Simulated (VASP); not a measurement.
# Density of states by layer: Nb(110)

A slab of 7 layers with Nb(110) faces, relaxed. A PBE calculation by VASP (a plane-wave cutoff of 320 eV and 13 × 13 × 1 k-points). The curves give the density of states an atom of a layer. Energies come in steps of 0.2 eV.

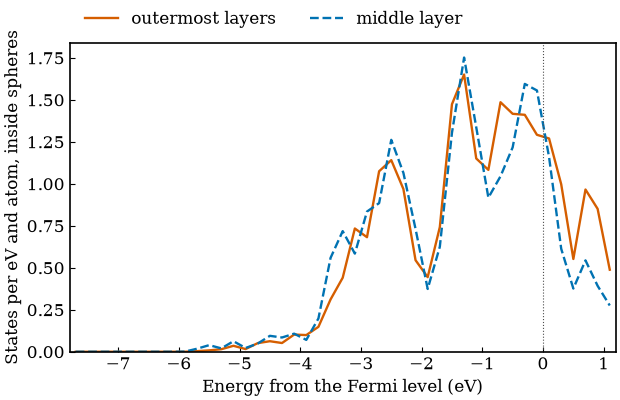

On average between 0 and 1 eV the outermost layers have 0.93 states per eV and atom, the middle layer 0.62.

Cost of the run (VASP, SCF, PBE, Nb, 7 atoms, k-mesh 13×13×1, cutoff 320 eV): 5.1 min of wall time on 4 MPI ranks of Intel Xeon Platinum 8488C (Sapphire Rapids), shared host.
